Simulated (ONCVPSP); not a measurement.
**Pseudopotential generation for Mo**

Molybdenum (Mo, Z = 42), core [Ar] 3d10, reference valence 4s2 4p6 4d5 5s1, valence charge 14. Computed at this level: ONCV potential, PBE, scalar-relativistic, made with ONCVPSP 4.0.1.

Input file:
```
# ATOM AND REFERENCE CONFIGURATION
# atsym  z   nc   nv     iexc    psfile
  Mo 42.00    6    4        4      upf
#
#   n    l    f
    1    0    2.00
    2    0    2.00
    2    1    6.00
    3    0    2.00
    3    1    6.00
    3    2   10.00
    4    0    2.00
    4    1    6.00
    4    2    5.00
    5    0    1.00
#
# PSEUDOPOTENTIAL AND OPTIMIZATION
# lmax
    2
#
#   l,   rc,      ep,       ncon, nbas, qcut
    0    1.60    0.00    4    7    5.70
    1    1.35    0.00    3    7    6.00
    2    2.30    0.00    4    8    8.00
#
# LOCAL POTENTIAL
# lloc, lpopt,  rc(5),   dvloc0
    4    5    1.00    0.00
#
# VANDERBILT-KLEINMAN-BYLANDER PROJECTORs
# l, nproj, debl
    0    2    2.20
    1    2    1.10
    2    2    3.00
#
# MODEL CORE CHARGE
# icmod, fcfact, rcfact
    3    3.25    1.55
#
# LOG DERIVATIVE ANALYSIS
# epsh1, epsh2, depsh
   -4.00    5.00    0.02
#
# OUTPUT GRID
# rlmax, drl
    6.00    0.01
#
# TEST CONFIGURATIONS
# ncnf
    4
# nvcnf
#   n    l    f
    4
    4    0    2.00
    4    1    6.00
    4    2    5.00
    5    0    0.00
#
    4
    4    0    2.00
    4    1    6.00
    4    2    4.00
    5    0    0.00
#
    4
    4    0    2.00
    4    1    6.00
    4    2    3.00
    5    0    0.00
#
    5
    4    0    2.00
    4    1    6.00
    4    2    5.00
    5    0    0.00
    5    1    1.00
#
```

Hardware: 1 CPU thread, shared host.

Run as:
```bash
oncvpsp.x < Mo.dat > Mo.out
```

Log (extracts):
```
ONCVPSP  (Optimized Norm-Conservinng Vanderbilt PSeudopotential)
scalar-relativistic version 4.0.1

#   n    l    f        energy (Ha)
    1    0    2.00    -7.2847040E+02
    2    0    2.00    -1.0288456E+02
    2    1    6.00    -9.1975058E+01
    3    0    2.00    -1.7512271E+01
    3    1    6.00    -1.3936975E+01
    3    2   10.00    -8.1208295E+00
    4    0    2.00    -2.3647141E+00
    4    1    6.00    -1.4143201E+00
    4    2    5.00    -1.3792070E-01
    5    0    1.00    -1.5018184E-01

Reference configufation results
  iterations    29
  all-electron total energy (Ha)   -4.04861934D+03

Begin loop to  construct optimized pseudo wave functions
and semi-local pseudopoentials for all angular momenta

Calculating optimized projector #   1

 for l=   0

    Fraction of norm inside rc  0.895024
    Optimizing pswf for qcut=   5.71 a_B^-1,  ecut=  16.29 Ha
    Residual kinetic energy error=  1.10D-03 Ha

    Energy error per electron        Cutoff
         Ha          eV             Ha
         0.01000     0.27211       11.99
         0.00100     0.02721       17.05
         0.00010     0.00272       45.56
         0.00001     0.00027       60.92

Calculating optimized projector #   2

 for l=   0

    Fraction of norm inside rc  0.038223
    Optimizing pswf for qcut=   5.71 a_B^-1,  ecut=  16.29 Ha
    Residual kinetic energy error=  3.82D-04 Ha

    Energy error per electron        Cutoff
         Ha          eV             Ha
         0.01000     0.27211        7.54
         0.00100     0.02721       14.31
         0.00010     0.00272       26.11
         0.00001     0.00027       53.46

WARNING wellstate: negative energy specified for n= 5 l=  1
WARNING scattering state with energy  0.25000000
WARNING will be used for the first projector

   Wellstate for l =  1  n =  5
     eigenvalue =   0.2500
     asymptotic potential =   0.7500
     half-point radius =  3.9611

Calculating optimized projector #   1

 for l=   1

    Fraction of norm inside rc  0.647505
    Optimizing pswf for qcut=   6.00 a_B^-1,  ecut=  18.03 Ha
    Residual kinetic energy error=  1.13D-03 Ha

    Energy error per electron        Cutoff
         Ha          eV             Ha
         0.01000     0.27211        8.87
         0.00100     0.02721       19.14
         0.00010     0.00272       89.37

Calculating optimized projector #   2

 for l=   1

    Fraction of norm inside rc  0.071111
    Optimizing pswf for qcut=   6.00 a_B^-1,  ecut=  18.03 Ha
    Residual kinetic energy error=  3.65D-04 Ha

    Energy error per electron        Cutoff
         Ha          eV             Ha
         0.01000     0.27211        7.76
         0.00100     0.02721       11.29
         0.00010     0.00272       31.11
         0.00001     0.00027       86.35

   Wellstate for l =  2  n =  7
     eigenvalue =   2.8621
     asymptotic potential =   3.3621
     half-point radius =  4.5102

Calculating optimized projector #   1

 for l=   2

    Fraction of norm inside rc  0.703882
    Optimizing pswf for qcut=   8.00 a_B^-1,  ecut=  31.98 Ha
    Residual kinetic energy error=  3.62D-09 Ha

    Energy error per electron        Cutoff
         Ha          eV             Ha
         0.01000     0.27211       13.28
         0.00100     0.02721       17.56
         0.00010     0.00272       21.18
         0.00001     0.00027       24.28

Calculating optimized projector #   2

 for l=   2

    Fraction of norm inside rc  0.169143
    Optimizing pswf for qcut=   8.00 a_B^-1,  ecut=  31.98 Ha
    Residual kinetic energy error=  4.96D-08 Ha

    Energy error per electron        Cutoff
         Ha          eV             Ha
         0.01000     0.27211       15.36
         0.00100     0.02721       19.96
         0.00010     0.00272       23.78
         0.00001     0.00027       26.78

Construct Vanderbilt / Kleinmman-Bylander projectors

B matrix Hermiticity error, ll=   0
   1   2    1.8966E-04

  Orthonormal projector coefficients  1.4194E+01  2.3229E+00

B matrix Hermiticity error, ll=   1
   1   2    1.7854E-04

  Orthonormal projector coefficients  9.7616E+00  1.9159E+00

B matrix Hermiticity error, ll=   2
   1   2    1.4822E-04

  Orthonormal projector coefficients -6.1539E+00  3.0168E+00

Model core correction analysis
  based on d2Exc/dn_idn_j

d2excae - all-electron derivatives

   -3.422041D-02   -3.019414D-02   -1.491491D-02   -1.785671D-03
   -3.019437D-02   -2.833954D-02   -1.654481D-02   -2.282650D-03
   -1.491511D-02   -1.654491D-02   -1.787480D-02   -1.123447D-02
   -1.785472D-03   -2.282057D-03   -1.123160D-02   -2.759604D-02

d2excps - pseudofunction derivatives with no core correction

   -4.163646D-02   -3.321265D-02   -1.545158D-02   -2.525788D-03
   -3.321382D-02   -3.074869D-02   -1.731445D-02   -2.583663D-03
   -1.545186D-02   -1.731458D-02   -1.828793D-02   -1.128188D-02
   -2.525979D-03   -2.583101D-03   -1.127901D-02   -2.765591D-02

rms 2nd derivative error    2.267256E-03

rmatch, rhocmatch    0.7575   11.1509

Teter function model core charge with specified parameters

d2excps - pseudofunction derivatives with core correction

   -2.922120D-02   -2.649039D-02   -1.377518D-02   -1.587408D-03
   -2.649039D-02   -2.600582D-02   -1.603299D-02   -2.121509D-03
   -1.377522D-02   -1.603303D-02   -1.795047D-02   -1.116814D-02
   -1.587183D-03   -2.120909D-03   -1.116527D-02   -2.758048D-02

rms 2nd derivative error    1.954855E-03

Pseudoatom total energy  -68.481024

Diagnostic tests using Vanderbilt-Kleinman-Bylander pseudopotentials
  1 or more projectors used as specified by nproj input data

   l    rcore       rmatch      e in        delta e   norm test  slope test

   0   1.6000541   1.6486352  -2.3647141  -0.0000016   1.0001366   1.0001370
   0   1.6000541   1.6486352  -0.1501818   0.0000036   1.0000473   1.0000415

   1   1.3532910   1.3943799  -1.4143201   0.0001061   1.0001335   1.0002829
   1   1.3532910   1.3943799   0.2500000   0.0000771   1.0003538   1.0003538

   2   2.3046845   2.3746597  -0.1379207  -0.0000040   1.0000329   1.0000223
   2   2.3046845   2.3746597   2.8620793   0.0000102   1.0000130   1.0000130

 Testing for bound ghosts
   n   l    E NL Schr. Eq   E Basis Diag.   E Cutoff

   1   0       -2.364716       -2.364710     74.08
   2   0       -0.150178       -0.045190     74.08

   2   1       -1.414214       -1.413760    121.30

   3   2       -0.137925       -0.136613     64.87

 Testing for highly-localized positive-energy ghosts
       l    <radius>/rc     E Basis Diag.   E Cutoff

       0        0.354352        3.889465     74.08  WARNING - GHOST(+)

       2        0.938479        6.754138     64.87  WARNING - GHOST(+)

Test configuration 0

   n   l     f        eae           eps        diff
   1   0  2.0000 -728.47039780
   2   0  2.0000 -102.88456092
   2   1  6.0000  -91.97505839
   3   0  2.0000  -17.51227143
   3   1  6.0000  -13.93697492
   3   2 10.0000   -8.12082945
   4   0  2.0000   -2.36471407   -2.36471568   -1.60D-06
   4   1  6.0000   -1.41432009   -1.41421402    1.06D-04
   4   2  5.0000   -0.13792070   -0.13792473   -4.03D-06
   5   0  1.0000   -0.15018184   -0.15017822    3.62D-06

    Total energies and differences
      AE_ref= -4.04861934D+03  AE_tst= -4.04861934D+03  dif=  0.00D+00
      PS_ref= -6.84810244D+01  PS_tst= -6.84810244D+01  dif= -1.28D-13
      PSP excitation error=  1.28D-13

Test configuration 1

   n   l     f        eae           eps        diff
   1   0  2.0000 -728.71926635
   2   0  2.0000 -103.12951684
   2   1  6.0000  -92.22026278
   3   0  2.0000  -17.75824307
   3   1  6.0000  -14.18292710
   3   2 10.0000   -8.36647840
   4   0  2.0000   -2.61340332   -2.61434241   -9.39D-04
   4   1  6.0000   -1.66434364   -1.66461938   -2.76D-04
   4   2  5.0000   -0.38270971   -0.38271432   -4.61D-06

    Total energies and differences
      AE_ref= -4.04861934D+03  AE_tst= -4.04836612D+03  dif=  2.53D-01
      PS_ref= -6.84810244D+01  PS_tst= -6.82277322D+01  dif=  2.53D-01
      PSP excitation error= -7.59D-05

Test configuration 2

   n   l     f        eae           eps        diff
   1   0  2.0000 -729.15509199
   2   0  2.0000 -103.56975447
   2   1  6.0000  -92.66017218
   3   0  2.0000  -18.19629598
   3   1  6.0000  -14.62097519
   3   2 10.0000   -8.80496008
   4   0  2.0000   -3.04115194   -3.04135548   -2.04D-04
   4   1  6.0000   -2.08554804   -2.08547180    7.62D-05
   4   2  4.0000   -0.76537044   -0.76529372    7.67D-05

    Total energies and differences
      AE_ref= -4.04861934D+03  AE_tst= -4.04779792D+03  dif=  8.21D-01
      PS_ref= -6.84810244D+01  PS_tst= -6.76595474D+01  dif=  8.21D-01
      PSP excitation error= -5.86D-05

Test configuration 3

   n   l     f        eae           eps        diff
   1   0  2.0000 -729.67518224
   2   0  2.0000 -104.09668637
   2   1  6.0000  -93.18668284
   3   0  2.0000  -18.71737570
   3   1  6.0000  -15.14202315
   3   2 10.0000   -9.32684735
   4   0  2.0000   -3.53901479   -3.53795143    1.06D-03
   4   1  6.0000   -2.57322110   -2.57230111    9.20D-04
   4   2  3.0000   -1.20928239   -1.20861801    6.64D-04

    Total energies and differences
      AE_ref= -4.04861934D+03  AE_tst= -4.04681509D+03  dif=  1.80D+00
      PS_ref= -6.84810244D+01  PS_tst= -6.66770010D+01  dif=  1.80D+00
      PSP excitation error=  2.22D-04

Test configuration 4

   n   l     f        eae           eps        diff
   1   0  2.0000 -728.52007829
   2   0  2.0000 -102.93243705
   2   1  6.0000  -92.02299958
   3   0  2.0000  -17.56086872
   3   1  6.0000  -13.98555348
   3   2 10.0000   -8.16925317
   4   0  2.0000   -2.41482968   -2.41543104   -6.01D-04
   4   1  6.0000   -1.46494492   -1.46506897   -1.24D-04
   4   2  5.0000   -0.18489787   -0.18488801    9.86D-06
   5   1  1.0000   -0.06408568   -0.06408812   -2.44D-06

    Total energies and differences
      AE_ref= -4.04861934D+03  AE_tst= -4.04850393D+03  dif=  1.15D-01
      PS_ref= -6.84810244D+01  PS_tst= -6.83655750D+01  dif=  1.15D-01
      PSP excitation error= -3.69D-05
```

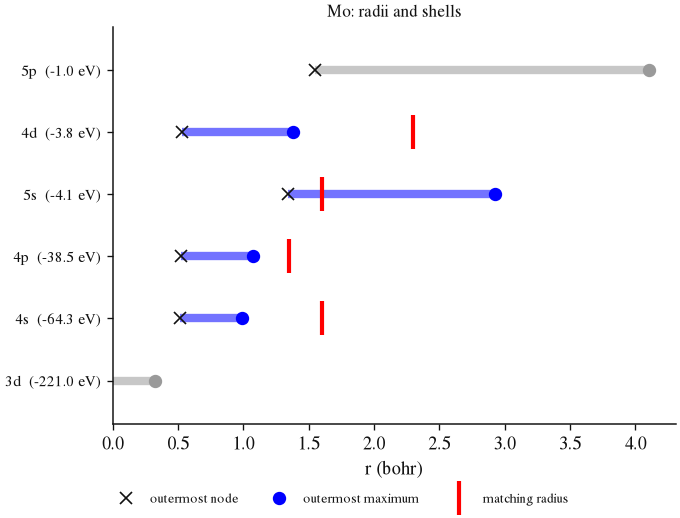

Outer shells of the all-electron reference atom: each bar runs from the outermost node (or the nucleus) to the outermost maximum of u(r); the tick is the radius chosen for the pseudo-wave. Shells without a tick have no pseudo-wave of their own. Levels, nodes and maxima are from ld1.x, scalar-relativistic.

- Radii against the shells: 4s: 1.60 bohr, outside the maximum; 4p: 1.35 bohr, outside the maximum; 5s: 1.60 bohr, between node and maximum; 4d: 2.30 bohr, outside the maximum.

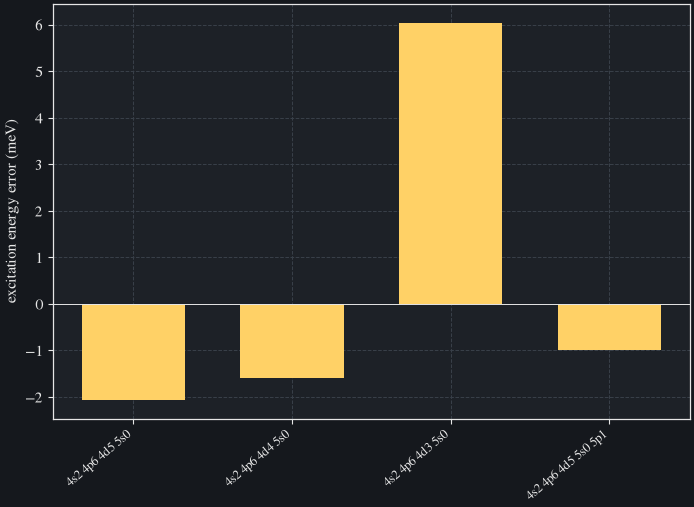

Errors, all-electron minus pseudo, of the energies of valence configurations relative to the unpolarised reference 4s2 4p6 4d5 5s1.

- Worst configuration: 4s2 4p6 4d3 5s0 (charge +3): the error is +6.0 meV on an all-electron energy of +49.10 eV relative to the reference, or 0.012 %.
- Configurations within 10 meV and within 50 meV: 4 and 4 of 4.
- Errors in meV: 4s2 4p6 4d5 5s0: -2.1; 4s2 4p6 4d4 5s0: -1.6; 4s2 4p6 4d3 5s0: +6.0; 4s2 4p6 4d5 5s0 5p1: -1.0.

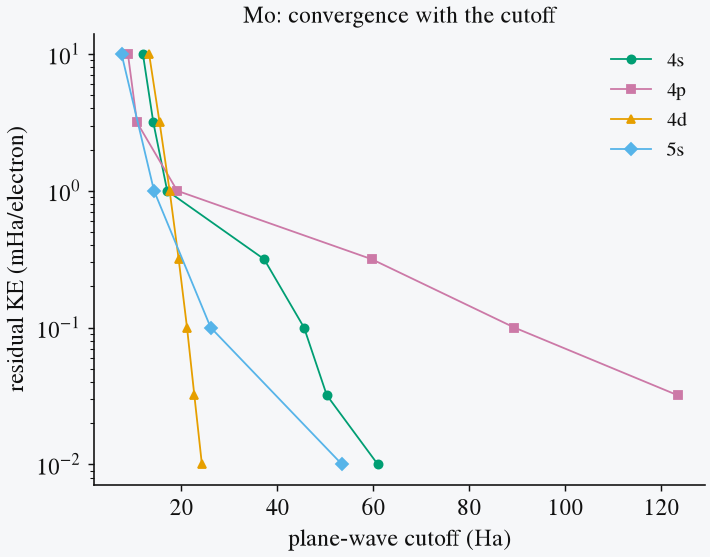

Residual kinetic energy of the pseudo-waves (the first of each channel, and further valence shells) beyond the plane-wave cutoff, as the generator prints it.

- Cutoffs for 1 mHa per electron: 4p: 19 Ha; 4d: 18 Ha; 4s: 17 Ha; 5s: 14 Ha.
- Cutoffs for the occupied states: 19 Ha for 1 mHa and 89 Ha for 0.1 mHa per electron. The first is set by 4p.

Summary:

- outcome: generated
- cutoffs needed: 19 Ha and 89 Ha (the cutoffs at which the residual kinetic energy of the hardest occupied pseudo-wave falls to 1 and 0.1 mHa per electron)
- ghost test: no bound ghost flagged; GHOST(+) flagged for s at 105.8 eV, d at 183.8 eV
- largest excitation error: +6.0 meV (all-electron minus pseudo) for 4s2 4p6 4d3 5s0, out of 4 test configurations
- rms error of d²Exc/dni dnj: 2.27 mHa without and 1.95 mHa with the model core
- range over which the phases arctan(r R′/R) at the test radius agree within 0.05 rad (a looser test near the poles than one of phase shifts): s: up to about 2.3 Ha; p: over the whole range computed; d: over the whole range computed; f: not judged, local potential alone
- wall time: 7.7 s

Notes:

Warnings of the program, in the generation or the tests: wellstate: negative energy specified for n= 5 l= 1.
